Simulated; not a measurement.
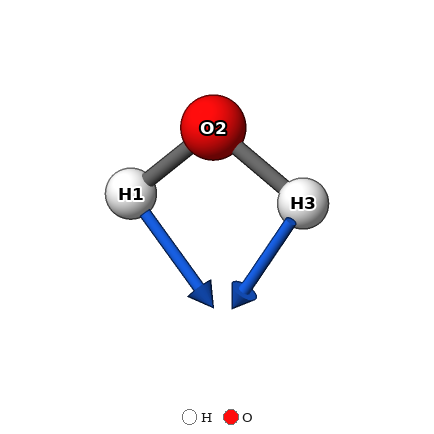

The arrows show one normal mode. Harmonic vibrations computed with RKS PBE0-D4/def2-TZVP at a stationary point of the same level.

What kind of motion is it?

Answer. Mostly H–O–H bending.

Estimate its harmonic wavenumber.

Answer. 1623 cm⁻¹; it is mode 1 of 3 counted from the lowest.

Run time: the PBE0-D4/def2-TZVP vibrational analysis behind this (3 atoms in its input) needed 0.8 s of wall time on 8 threads of Arm Neoverse V2. The host was shared, so the time is rough. The program was a development build.
